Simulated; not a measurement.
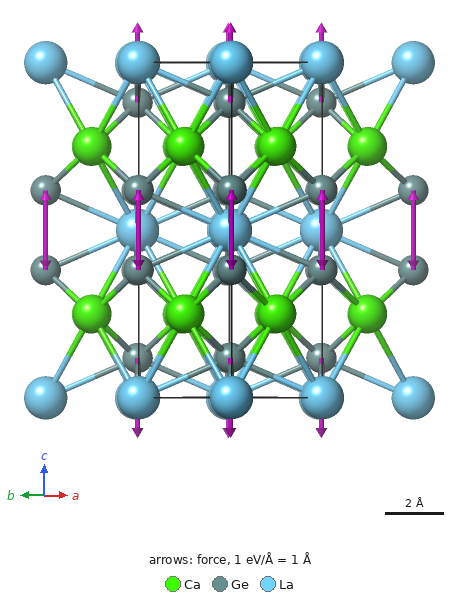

Starting geometry of a crystal of Ca₂LaGe₂ (a generated structure, set up in I4/mmm) with the computed forces as purple arrows. Style: ball-and-stick. Shown: the conventional cell (2 times the calculation's cell), repeated 2 × 2 × 1 with one cell outlined, from a free direction. Lengths and directions refer to the drawn axes.

The start is a swapped structure.

Theory: DFT, PAW plane waves, r2SCAN, spin-orbit. Settings: plane-wave cutoff 500 eV; k-point mesh 4 × 4 × 4; occupations fermi dirac; smearing width 0.1 eV; spin-orbit; potentials kind: paw_fr; atoms relaxed in a fixed cell; force threshold 0.03 eV/Å; at most 80 steps.

**Is this structure relaxed? If not, where do the atoms go?**

It isn't relaxed: the largest force vector, on Ge atoms, is 2.81 eV/Å. The atoms end up moving mostly along the starting forces (cosine between the two patterns 1.00). The largest moves, 0.22 Å, are those of Ge atoms. Ca and La stay in place. The cell doesn't change. Near-neighbour distances that change, for instance: Ge–Ge 2.796 → 2.348 Å, Ca–Ge 2.749 → 2.880 Å, Ge–La 3.512 → 3.429 Å. The space group stays I4/mmm (No. 139). The energy falls by 149 meV per atom in 3 geometry steps. Largest force component: 2.8 eV/Å at the start, 0.00043 eV/Å at the end.

Timing: the run behind this (5 atoms in its input) took 2.9 min on 2 threads of Arm Neoverse V1, with a peak memory of 1.3 GiB. The command was `dft run input.yaml --threads 2 --pin off --max-ram 3584MiB --backend cpu --events-out ev --progress --plain --runs-dir out`. The host was shared, so the time is rough. The program was a development build.
